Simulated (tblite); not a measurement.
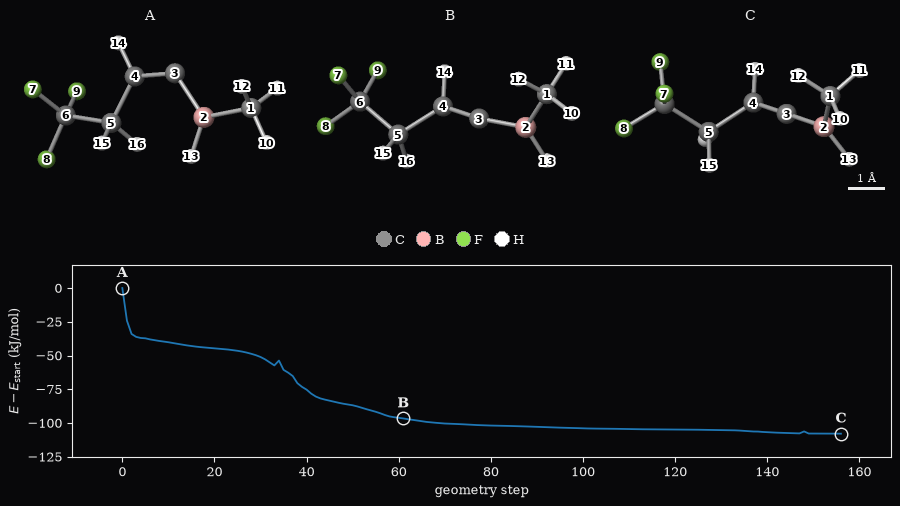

Frames of a relaxation of C5H7BF3 (multiplicity 2), marked on the history of the run. The picture is a ball-and-stick view, seen at a tilt.

All numbers below come from tblite, GFN2-xTB geometry optimisation, gas phase. 

What happens along the run?

The atom that moves furthest after the best rigid fit is H13 (1.64 Å). By element the largest moves are H 1.64 Å, F 1.53 Å, C 1.33 Å, B 0.65 Å. Near-neighbour distances that change, for instance: B2–C3 1.569 → 1.466 Å, C3–C4 1.353 → 1.294 Å, C6–F7 1.379 → 1.339 Å, C6–F8 1.373 → 1.344 Å. Bond angles that change, for instance: B2–C3–C4 124.6° → 179.3°, C5–C4–H14 119.5° → 113.6°, C3–C4–H14 116.7° → 121.1°. Groups turn about C4–C5 by about 65°, C1–B2 by about 40°. The energy falls by 107.9 kJ/mol in 156 geometry steps. From step 0 to 61: H13 moves most (1.59 Å), energy −96.6 kJ/mol. From step 61 to 156: F7 moves most (1.11 Å), energy −11.3 kJ/mol.

Run time: the GFN2-xTB geometry optimisation behind this (16 atoms in its input) needed 0.75 s (wall time) on one thread of Arm Neoverse V2, with a peak memory of 0.18 GiB. The host was shared, so the time is rough.
